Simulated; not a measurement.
**CaGeS3 (model cell, started as cubic perovskite with Ge in the octahedra): a soft mode frozen in**

Wanted: the energy along a soft mode of CaGeS3 (model cell, started as cubic perovskite with Ge in the octahedra) and the structure at the end.

Calculated with an electronic-structure code; DFT PBEsol, scalar-relativistic, plane waves, PAW; PAW set soft_1.

The structure was built from a prototype and need not be the compound's stable phase.

## Step 1: Starting point

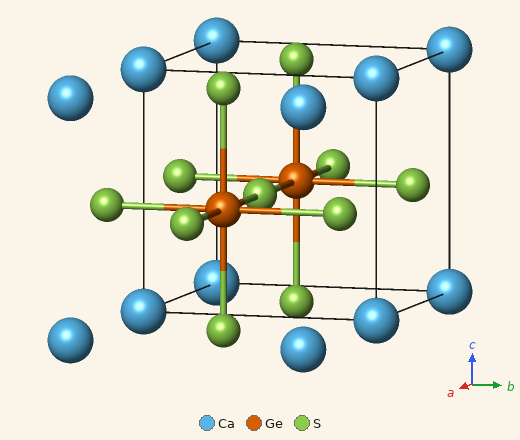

The starting structure, seen slightly off an axis (calcium blue, germanium orange, sulfur green). 2×1×1 cells are drawn. Some periodic images of atoms are drawn too.

## Step 2: The dispersion

The cell comes from relaxations at this level that are not shown. Stability and thermal properties need the whole zone. Linear response on a 4×4×4 q mesh gives force constants as far as a supercell of that size would.

The input, input.yaml:

```yaml
crystal:
  lattice:
    - [4.7007771819, 0.0, 0.0]
    - [0.0, 4.7007771819, 0.0]
    - [0.0, 0.0, 4.7007771819]
  atoms:
    - { symbol: Ca, position: [0.0, 0.0, 0.0] }
    - { symbol: Ge, position: [0.5, 0.5, 0.5] }
    - { symbol: S, position: [0.5, 0.5, 0.0] }
    - { symbol: S, position: [0.5, 0.0, 0.5] }
    - { symbol: S, position: [0.0, 0.5, 0.5] }
kpoints:
  mp_grid: { grid: [8, 8, 8] }
hamiltonian:
  xc: pbesol
  pseudopotentials: { kind: paw, paw: { folder: soft_1 }, xc_functional: pbe }
scf:
  occupations: { method: methfessel_paxton, width: 0.2 }
output:
  eigenvalues: true
phonons:
  method: dfpt
  qmesh: [4, 4, 4]
  temperatures: { t_max: 1000, t_step: 50 }
  qpath:
    path:
      - [[0.0, 0.0, 0.0], [0.0, 0.5, 0.0], [0.5, 0.5, 0.0], [0.0, 0.0, 0.0], [0.5, 0.5, 0.5], [0.0, 0.5, 0.0]]
      - [[0.5, 0.5, 0.5], [0.5, 0.5, 0.0]]
    npoints: 10
```

On the command line:

```sh
dft run input.yaml --threads 4 --pin off --max-ram 16384MiB --backend cpu --events-out ev --progress --plain --runs-dir out
```

Numbers of over 12 decimals in the logs are rounded to 6 here.

The program printed:

```text
Engine: dft, aarch64-unknown-linux-gnu
Pseudopotentials: kind: paw
Pseudopotential: Ca, paw, valence charge 10, recommended cutoff 420 eV (normal), soft_1/Ca.paw
Pseudopotential: Ge, paw, valence charge 14, recommended cutoff 420 eV (normal), soft_1/Ge.paw
Pseudopotential: S, paw, valence charge 6, recommended cutoff 420 eV (normal), soft_1/S.paw
Functional definition: PBEsol
  exchange = pbesol_x
  correlation = pbesol_c
Crystal: 5 atoms, lattice volume = 103.875 Å³
Basis set: ecut = 420 eV, 2007 PW (Γ), exchange–correlation on 64×64×64 points (8 copies of the dense FFT grid, shifted against one another)
Bands: 26, of which v1, the nominal top of the filled ones, is band 21 counted from 1 (20 counted from 0)
Symmetry: 48 space group operations
k-points: 35 of 512
Non-local potential: Ca, projectors of the file, l = 0: 3, l = 1: 2, l = 2: 2
Non-local potential: Ge, projectors of the file, l = 0: 2, l = 1: 2, l = 2: 3, l = 3: 1
Non-local potential: S, projectors of the file, l = 0: 2, l = 1: 2, l = 2: 1
PAW form: soft (Blöchl's): semilocal exchange-correlation on the pseudo side does not see the compensation charge
PAW frozen core: Ca, regenerated for the run's functional, and the local potential with it (the file was generated under x = pbe(κ = 0.804, μ = 0.219515), c = pbe(β = 0.066725))
PAW frozen core: Ge, regenerated for the run's functional, and the local potential with it (the file was generated under x = pbe(κ = 0.804, μ = 0.219515), c = pbe(β = 0.066725))
PAW frozen core: S, regenerated for the run's functional, and the local potential with it (the file was generated under x = pbe(κ = 0.804, μ = 0.219515), c = pbe(β = 0.066725))
PAW one-centre angular grid: Ca, 110 points (default); XC on 64 Gauss nodes
PAW one-centre angular grid: Ge, 590 points (default); XC on 64 Gauss nodes
PAW one-centre angular grid: S, 110 points (default); XC on 64 Gauss nodes
Initial density: superposition of atomic densities (chi_scale 0.1, normalization cell, long waves kept (reshape's long-wave potential 0.01 eV rms))
Initial wavefunctions: pseudopotential atomic-orbital guess
Functional: x = pbesol(κ = 0.804, μ = 0.123457), c = pbesol(β = 0.046)
SCF iter   1: F=—  HF=-8706.219846 eV  |F-HF|=—  |Δ(HF+E_count)|=         —  Δρ=3.86e-2  dr2=2.77e0  ethr=3.10e-3  ⟨swp⟩=8.4  Hψ=4790  notcnv=0
preconditioner: auto → Kerker (q_TF=auto, 2.346 Å⁻¹)  [metal: Δε(μ)=0.013 eV  Ē_g=7.310 eV  σ=0.200 eV  W_gap=0.06  n_scr=26 (ndim 8)  ℏωp=17.8 eV  f_vac=0.000  D(μ)=2.32/eV (n_scr^D=18)]
SCF iter   2: F=—  HF=-8705.569727 eV  |F-HF|=—  |Δ(HF+E_count)|=   6.50e-1  S|Δr|=    0.00e0  Δρ=2.03e-2  dr2=8.42e-1  ethr=3.10e-3  ⟨swp⟩=3.0  Hψ=1998  notcnv=0  defer=19
SCF iter   3: F=—  HF=-8705.312464 eV  |F-HF|=—  |Δ(HF+E_count)|=   2.57e-1  S|Δr|=    0.00e0  Δρ=5.14e-3  dr2=7.56e-2  ethr=2.01e-3  ⟨swp⟩=3.3  Hψ=2300  notcnv=0  defer=19
SCF iter   4: F=—  HF=-8705.290746 eV  |F-HF|=—  |Δ(HF+E_count)|=   2.17e-2  S|Δr|=    0.00e0  Δρ=1.85e-3  dr2=7.30e-3  ethr=1.80e-4  ⟨swp⟩=2.2  Hψ=1855  notcnv=0  defer=18
SCF iter   5: F=—  HF=-8705.287241 eV  |F-HF|=—  |Δ(HF+E_count)|=   3.51e-3  S|Δr|=    0.00e0  Δρ=1.09e-3  dr2=1.96e-3  ethr=1.74e-5  ⟨swp⟩=2.0  Hψ=1561  notcnv=0  defer=18
SCF iter   6: F=—  HF=-8705.286797 eV  |F-HF|=—  |Δ(HF+E_count)|=   4.44e-4  S|Δr|=    0.00e0  Δρ=3.66e-4  dr2=3.10e-4  ethr=4.67e-6  ⟨swp⟩=2.3  Hψ=1543  notcnv=0  defer=17
SCF iter   7: F=—  HF=-8705.286749 eV  |F-HF|=—  |Δ(HF+E_count)|=   4.77e-5  S|Δr|=    0.00e0  Δρ=7.53e-5  dr2=1.26e-5  ethr=7.38e-7  ⟨swp⟩=2.9  Hψ=1643  notcnv=0  defer=17
SCF iter   8: F=—  HF=-8705.286752 eV  |F-HF|=—  |Δ(HF+E_count)|=   2.10e-6  S|Δr|=    0.00e0  Δρ=1.16e-5  dr2=2.60e-7  ethr=3.01e-8  ⟨swp⟩=2.1  Hψ=1390  notcnv=0  defer=17
SCF iter   9: F=—  HF=-8705.286750 eV  |F-HF|=—  |Δ(HF+E_count)|=   1.41e-6  S|Δr|=    0.00e0  Δρ=2.38e-6  dr2=8.99e-9  ethr=6.20e-10  ⟨swp⟩=2.5  Hψ=1659  notcnv=0  defer=17
SCF iter  10: F=—  HF=-8705.286750 eV  |F-HF|=—  |Δ(HF+E_count)|=  5.84e-10  S|Δr|=    0.00e0  Δρ=5.57e-7  dr2=3.81e-10  ethr=2.14e-11  ⟨swp⟩=2.0  Hψ=1595  notcnv=0  defer=17
SCF iter  11: F=—  HF=-8705.286750 eV  |F-HF|=—  |Δ(HF+E_count)|=  1.82e-11  S|Δr|=    0.00e0  Δρ=1.88e-7  dr2=5.01e-11  ethr=1.00e-12  ⟨swp⟩=2.7  Hψ=1480  notcnv=0  defer=17
SCF iter  12: F=-8705.286750 eV  HF=-8705.286750 eV  |F-HF|=0.00e0  |Δ(HF+E_count)|=  3.64e-12  S|Δr|=    0.00e0  Δρ=4.70e-8  dr2=3.37e-12  ethr=1.00e-12  ⟨swp⟩=11.5  Hψ=5292  notcnv=0
SCF 1 converged in 12 iterations: F = -8705.286750 eV  dr2 = 3.37e-12
  greatest PAW one-centre occupation: 0.999 electrons in one spin orbital (limit 2), on the Ge atom at site 1 (counted from 0), in its partial waves of l = 2
Initial density: read from a saved state, or passed on in memory by an earlier SCF of this step, an earlier step, the calling program or the single point that the run made first
iter 1 solved again at ethr=4.76e-7 eV; its pass at ethr=3.10e-3 eV (dr2=2.00e-4 eV) is discarded
SCF iter   1: F=—  HF=-8705.286754 eV  |F-HF|=—  |Δ(HF+E_count)|=         —  Δρ=6.98e-7  dr2=8.34e-10  ethr=4.76e-7  ⟨swp⟩=3.9  Hψ=7384  notcnv=0
eigensolver tolerance schedule: the retry pair's looser diagonalisation over-reported the residual by 239542.62 of it (diagonalisation noise at an unbounded share of the residual, at the tolerance the schedule requests for it); recorded, not acted on — ethr = c·dr2/N_el stays at c = 1.0e-1
preconditioner: auto → Kerker (q_TF=auto, 2.346 Å⁻¹)  [metal: Δε(μ)=0.019 eV  Ē_g=8.677 eV  σ=0.200 eV  W_gap=0.08  n_scr=26 (ndim 8)  ℏωp=17.8 eV  f_vac=0.000  D(μ)=3.04/eV (n_scr^D=18)]
SCF iter   2: F=—  HF=-8705.286750 eV  |F-HF|=—  |Δ(HF+E_count)|=   3.58e-6  S|Δr|=    0.00e0  Δρ=3.79e-7  dr2=2.25e-10  ethr=1.99e-12  ⟨swp⟩=4.8  Hψ=2981  notcnv=0
SCF iter   3: F=—  HF=-8705.286750 eV  |F-HF|=—  |Δ(HF+E_count)|=  5.46e-11  S|Δr|=    0.00e0  Δρ=2.20e-7  dr2=7.14e-11  ethr=1.00e-12  ⟨swp⟩=1.1  Hψ=914  notcnv=0
SCF iter   4: F=—  HF=-8705.286750 eV  |F-HF|=—  |Δ(HF+E_count)|=  1.82e-11  S|Δr|=    0.00e0  Δρ=1.25e-7  dr2=2.35e-11  ethr=1.00e-12  ⟨swp⟩=1.0  Hψ=910  notcnv=0
SCF iter   5: F=-8705.286750 eV  HF=-8705.286750 eV  |F-HF|=3.64e-12  |Δ(HF+E_count)|=  3.64e-12  S|Δr|=    0.00e0  Δρ=4.92e-8  dr2=3.77e-12  ethr=1.00e-12  ⟨swp⟩=4.9  Hψ=2704  notcnv=0
SCF 2 converged in 5 iterations: F = -8705.286750 eV  dr2 = 3.77e-12
phonons: the bands overlap, so this run is a metal and interpolates without the dipole-dipole term. If the crystal is really an insulator or semiconductor, its LO-TO splitting is missing
NSCF: frozen V_eff on 35 k-points
NSCF: frozen V_eff on 125 k-points
DFPT response loops at q = (0, 0, 0) (fractional): preconditioner auto → Kerker (q_TF=auto, 2.346 Å⁻¹) (partly filled bands, converged f_vac=0.000); β = 1.00, the filter's whole step (`scf.mixing.beta` (0.50) is not read by the response loops under this deck's `scf.mixing.preconditioner`; to damp them name `kerker` or `kerker_dos`, under which they read `scf.mixing.beta`, and type it under 1.00, their step now; both keys bind the ground state too); Broyden in place of MSR1
NSCF: frozen V_eff on 400 k-points
DFPT response loops at q = (0, 0, 0.25) (fractional): mixed as the last ones told, above
NSCF: frozen V_eff on 250 k-points
DFPT response loops at q = (0, 0, -0.5) (fractional): mixed as the last ones told, above
NSCF: frozen V_eff on 640 k-points
DFPT response loops at q = (0, 0.25, 0.25) (fractional): mixed as the last ones told, above
NSCF: frozen V_eff on 400 k-points
DFPT response loops at q = (0, 0.25, -0.5) (fractional): mixed as the last ones told, above
NSCF: frozen V_eff on 250 k-points
DFPT response loops at q = (0, -0.5, -0.5) (fractional): mixed as the last ones told, above
NSCF: frozen V_eff on 1024 k-points
DFPT response loops at q = (0.25, 0.25, 0.25) (fractional): mixed as the last ones told, above
NSCF: frozen V_eff on 640 k-points
DFPT response loops at q = (0.25, 0.25, -0.5) (fractional): mixed as the last ones told, above
NSCF: frozen V_eff on 400 k-points
DFPT response loops at q = (0.25, -0.5, -0.5) (fractional): mixed as the last ones told, above
NSCF: frozen V_eff on 250 k-points
DFPT response loops at q = (-0.5, -0.5, -0.5) (fractional): mixed as the last ones told, above
SCF converged after 12 iterations
Stability not checked: this state was not tested for a lower state beside it, because cold or Methfessel-Paxton smearing, or corrected tetrahedra, fill the levels in a way that the test cannot read (fill_not_monotonic; see scf.lower_state_search)
Free energy (F): -8705.286750 eV
Harris-Foulkes:  -8705.286750 eV  (|F-HF|=0.00e0)
Internal energy: -8705.275340 eV  (E = F + TS)
E sigma→0 (E₀):  -8705.283898 eV
Entropy (-TS):   -0.011410 eV (-2.282 meV/atom)
Fermi energy:    7.280752 eV
--- Per-component energies (eV) ---
  E_band       = -292.122245
  E_kinetic    = 662.866519
  E_local      = -3578.759881  (includes V_loc(G=0)·N_el)
  E_nonlocal   = 415.740226
  E_hartree    = 1537.323911
  E_xc         = -462.056574
  E_vxc        = -471.366434  (∫ρ·V_xc dr)
  E_paw        = -4594.083082  (= ΣΔE_a)
  E_vpaw       = -395.250537  (= ΣTr[D̂ρ^β])
  E_aug_tail   = 0.000009  (compensation charges beyond the density's cutoff)
  E_ewald      = -2687.529049
  E_core_change = 1.222580  (= ΣΔE_core)
  E_smearing   = -0.011410  (= −TS)
  E_closure    = 0.000000  (closes the sum)
  Σ components = -8705.286750   (vs F -8705.286750, Δ=0.00e0)
--- Band table (eV; the first three rows and the last of 35) ---
  k-point 0: bands = [... 17 lower, 6.1709, 6.1709, 6.4299, 6.4299, 6.4299, 10.0417, 10.0417, 10.2605, ... 1 higher]
  k-point 1: bands = [... 17 lower, 6.0324, 6.0324, 6.2548, 6.3569, 6.3569, 10.1601, 10.3113, 10.4442, ... 1 higher]
  k-point 2: bands = [... 17 lower, 5.6649, 5.6706, 6.2183, 6.2615, 6.2615, 10.4650, 10.5854, 10.9119, ... 1 higher]
  k-point 34: bands = [... 17 lower, 6.1094, 7.6934, 7.6934, 7.6934, 9.7036, 9.7036, 9.7036, 9.7245, ... 1 higher]
--- Phonons (Γ-DFPT): 4 representative perturbations + reference (Σ response iterations 12) ---
  ASR residual: 1.023e-5 → 0.000e0 eV/Å²; symmetrization residual: 7.831e-6 eV/Å²
  ASR residual per site (eV/Å²): 1.50e-6 6.16e-6 1.02e-5 1.02e-5 1.02e-5
  Γ frequencies (cm⁻¹): -127.68 -127.68 -127.68 -92.75 -92.75 -92.75 -15.79 -15.79 -15.79 0.00 0.00 0.00 317.78 317.78 317.78
--- Phonons (arbitrary-q DFPT): 10 irreducible q on the 4×4×4 mesh ---
  q = [0.0000, 0.0000, 0.0000] (star 1, of the zone-centre solve; hermiticity 1.61e-6, symmetrization 4.53e-12): -127.68 -127.68 -127.68 -92.75 -92.75 -92.75 -15.79 -15.79 -15.79 -0.00 0.00 0.00 317.78 317.78 317.78
  q = [0.0000, 0.0000, 0.2500] (star 6, 9 solved perturbations in 1560 linear systems a pass and spin channel, the states on 200 of 512 k-point pairs; hermiticity 1.23e-6, symmetrization 2.78e-12): -140.31 -121.85 -121.85 -118.70 -96.69 -96.69 -24.31 -20.05 -20.05 41.26 41.26 133.82 283.74 317.47 317.47
  q = [0.0000, 0.0000, -0.5000] (star 3, 9 solved perturbations in 975 linear systems a pass and spin channel, the states on 125 of 512 k-point pairs; hermiticity 1.74e-6, symmetrization 1.83e-8): -143.98 -130.26 -125.00 -125.00 -96.63 -96.63 -33.91 -33.91 12.01 49.48 49.48 200.84 309.26 318.76 318.76
  q = [0.0000, 0.2500, 0.2500] (star 12, 9 solved perturbations in 2460 linear systems a pass and spin channel, the states on 320 of 512 k-point pairs; hermiticity 1.16e-6, symmetrization 8.11e-14): -159.82 -134.98 -115.38 -114.70 -99.76 -80.97 -28.05 -25.41 30.79 55.73 139.08 145.02 274.06 310.41 317.03
  q = [0.0000, 0.2500, -0.5000] (star 12, 15 solved perturbations on 200 of 512 k-point pairs; hermiticity 1.48e-6, symmetrization 1.06e-7): -165.42 -155.34 -125.96 -118.94 -96.62 -40.49 -8.39 31.57 60.80 66.20 147.91 205.92 281.68 318.52 326.78
  q = [0.0000, -0.5000, -0.5000] (star 3, 9 solved perturbations in 975 linear systems a pass and spin channel, the states on 125 of 512 k-point pairs; hermiticity 1.03e-6, symmetrization 8.80e-9): -165.51 -165.51 -156.90 -107.41 -107.41 -46.79 55.32 55.32 65.02 105.77 210.65 210.65 274.03 316.23 319.51
  q = [0.2500, 0.2500, 0.2500] (star 8, 4 solved perturbations in 1376 linear systems a pass and spin channel, the states on 512 of 512 k-point pairs; hermiticity 1.14e-6, symmetrization 3.57e-12): -154.55 -154.55 -150.38 -104.51 -104.51 -59.08 -14.92 59.04 59.04 143.91 143.91 154.48 277.53 277.53 340.76
  q = [0.2500, 0.2500, -0.5000] (star 12, 9 solved perturbations in 2460 linear systems a pass and spin channel, the states on 320 of 512 k-point pairs; hermiticity 1.49e-6, symmetrization 5.87e-8): -166.48 -165.85 -149.00 -103.39 -102.11 -69.28 71.96 82.71 85.98 147.92 155.86 210.19 276.98 282.36 354.58
  q = [0.2500, -0.5000, -0.5000] (star 6, 9 solved perturbations in 1560 linear systems a pass and spin channel, the states on 200 of 512 k-point pairs; hermiticity 1.03e-6, symmetrization 3.92e-8): -167.11 -167.11 -161.57 -103.59 -103.59 -80.76 94.97 94.97 110.30 155.29 214.71 214.71 270.69 273.04 360.33
  q = [-0.5000, -0.5000, -0.5000] (star 1, 4 solved perturbations in 350 linear systems a pass and spin channel, the states on 125 of 512 k-point pairs; hermiticity 7.40e-7, symmetrization 5.10e-9): -166.86 -166.86 -166.86 -101.96 -101.96 -101.96 114.80 114.80 114.80 219.98 219.98 219.98 268.35 268.35 375.92
  sum rule: each row above includes the acoustic sum rule's correction from the zone centre's row sums; it moved no ω² by more than (0.29 cm⁻¹)²
  mesh force constants: q→R imaginary residual 5.80e-19; ASR residual 1.023e-5 → 0.000e0 eV/Å²; symmetrization residual 1.599e-14 eV/Å²
  interpolated dispersion: 62 rows × 15 modes
  density of states and harmonic sums: on the 16×16×16 q-mesh, interpolated from the force constants of a 4×4×4 supercell (no non-analytic term)
  largest difference from the sums on the solved wave vectors: F 7.45e-2 eV, S 9.65e-5 and C_V 2.20e-5 eV/K
  zero-point energy: 0.090775 eV/cell   skipped modes (ω ≤ 0): 1158, of them read as no rigid motion or as one in doubt: 1155 (6.900e0 modes/cell left out, lowest -167.40 cm⁻¹)   left out of the sums: 4.60e-1 of the cell's modes: C_V's classical limit lies that fraction below 3 k_B per atom; for a crystal, a wire or a layer, F and S can be off by more, and a phonons.interpolated_qmesh denser along its periods is the remedy for the sampling
```

Wall time 18 min (4 threads of Arm Neoverse V1, shared host); peak memory 3.1 GiB; 70 min of CPU time.

In the SCF lines HF is the Harris–Foulkes energy and dr2 the Hartree energy of the density residual, in eV; the loop may stop once dr2 is under the threshold and the program's other checks hold. Hψ counts applications of the Hamiltonian.

This step gave:

- volume per atom: 20.77 Å³
- gap on the k-mesh: 0 eV
- sum-rule residual before enforcement: 1.02e-5 eV/Å²
- lowest frequency on the path: -167.4 cm⁻¹
- point group: m-3m
- highest frequency on the path or at a solved wavevector: 375.9 cm⁻¹
- highest optical mode at the zone centre (no LO-TO term): 317.8 cm⁻¹
- lowest optical zone-centre mode: -127.7 cm⁻¹
- lowest mode on the q mesh (acoustic modes at Γ apart): -167.1 cm⁻¹

Frequencies (cm⁻¹) solved at each irreducible wavevector; negative means imaginary. Frequencies by wavevector, by row:

| q in reciprocal lattice units | star | mode 1 | mode 2 | mode 3 | mode 4 | mode 13 | mode 14 | mode 15 |
| --- | --- | --- | --- | --- | --- | --- | --- | --- |
| 0 0 0 | 1 | -127.7 | -127.7 | -127.7 | -92.8 | 317.8 | 317.8 | 317.8 |
| 0 0 0.25 | 6 | -140.3 | -121.8 | -121.8 | -118.7 | 283.7 | 317.5 | 317.5 |
| 0 0 -0.5 | 3 | -144 | -130.3 | -125 | -125 | 309.3 | 318.8 | 318.8 |
| 0 0.25 0.25 | 12 | -159.8 | -135 | -115.4 | -114.7 | 274.1 | 310.4 | 317 |
| 0 0.25 -0.5 | 12 | -165.4 | -155.3 | -126 | -118.9 | 281.7 | 318.5 | 326.8 |
| 0 -0.5 -0.5 | 3 | -165.5 | -165.5 | -156.9 | -107.4 | 274 | 316.2 | 319.5 |
| 0.25 0.25 0.25 | 8 | -154.6 | -154.6 | -150.4 | -104.5 | 277.5 | 277.5 | 340.8 |
| 0.25 0.25 -0.5 | 12 | -166.5 | -165.8 | -149 | -103.4 | 277 | 282.4 | 354.6 |
| 0.25 -0.5 -0.5 | 6 | -167.1 | -167.1 | -161.6 | -103.6 | 270.7 | 273 | 360.3 |
| -0.5 -0.5 -0.5 | 1 | -166.9 | -166.9 | -166.9 | -102 | 268.4 | 268.4 | 375.9 |

Interpolated from a 4×4×4 q mesh. Phonon branches along the path, in cm⁻¹:

| point | branch 1 | branch 2 | branch 3 | branch 4 | branch 12 | branch 13 | branch 14 | branch 15 |
| --- | --- | --- | --- | --- | --- | --- | --- | --- |
| Γ | -128 | -128 | -128 | -93 | 0 | 318 | 318 | 318 |
| X | -144 | -130 | -125 | -125 | 201 | 309 | 319 | 319 |
| M | -166 | -166 | -157 | -107 | 211 | 274 | 316 | 320 |
| Γ | -128 | -128 | -128 | -93 | 0 | 318 | 318 | 318 |
| R | -167 | -167 | -167 | -102 | 220 | 268 | 268 | 376 |
| X | -144 | -130 | -125 | -125 | 201 | 309 | 319 | 319 |
| jump to R | -167 | -167 | -167 | -102 | 220 | 268 | 268 | 376 |
| M | -166 | -166 | -157 | -107 | 211 | 274 | 316 | 320 |

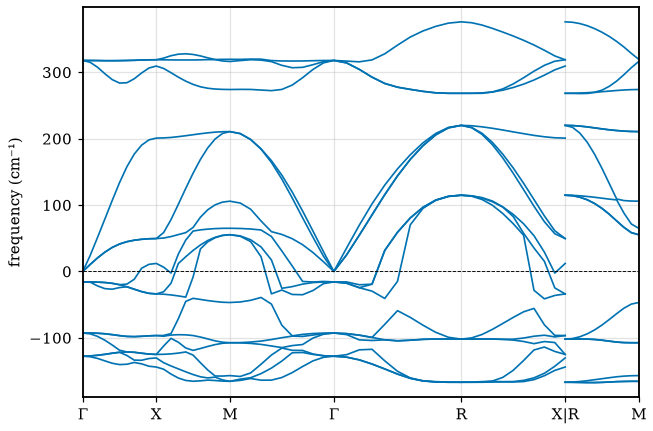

Phonon branches along the path.

Symmetry leaves 10 wavevectors to solve. The lowest mode among them, the acoustic zeros apart, lies at q = (0.25, -0.5, -0.5) and is imaginary, 167.1i cm⁻¹, so the energy falls along it.

(Part 1 of 3 ends here.)

[Logs are printed without paths, hosts, clocks, repeated set-up lines and the standing remarks that a program may print on its own settings, such as how far it seeks lower states.]

[Hosts, paths, dates, database ids (printed as entryN), source tags and the programs' standing remarks are cut or masked in the printed files.]
